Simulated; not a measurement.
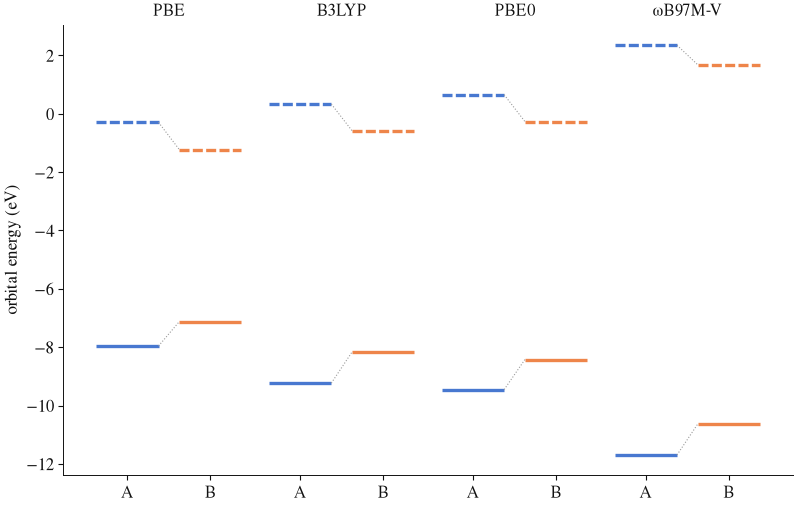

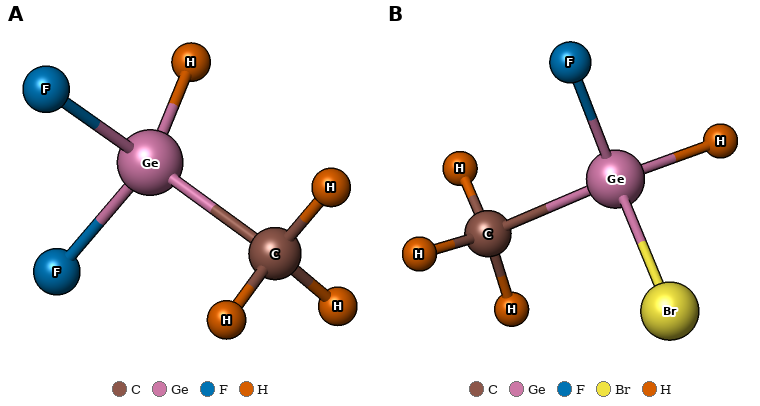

One change: A, CH₄F₂Ge (SMILES [CH3][GeH]([F])[F]), becomes B, CH₄BrFGe (SMILES [CH3][Ge@@H]([F])[Br]). F on Ge is replaced by Br. HOMO (solid) and LUMO (dashed) computed in def2-TZVPP at PBE0-D4/def2-TZVP geometries, both minima by their frequencies, gas phase. Empty levels above zero depend strongly on the basis.

**What does the change do to HOMO and LUMO?**

PBE: the HOMO rises by 0.83 eV, the LUMO falls by 0.93 eV, and the separation goes from 7.67 to 5.90 eV. B3LYP: the HOMO rises by 1.07 eV, the LUMO falls by 0.92 eV, and the separation goes from 9.57 to 7.58 eV. PBE0: the HOMO rises by 1.03 eV, the LUMO falls by 0.92 eV, and the separation goes from 10.11 to 8.16 eV. ωB97M-V: the HOMO rises by 1.06 eV, the LUMO falls by 0.67 eV, and the separation goes from 14.05 to 12.31 eV.

**Do the functionals agree on the effect?**

They agree on the direction for both levels; the HOMO shift lies between 0.83 and 1.07 eV and the LUMO shift between −0.93 and −0.67 eV, while the separations themselves differ by up to 6.4 eV between functionals.
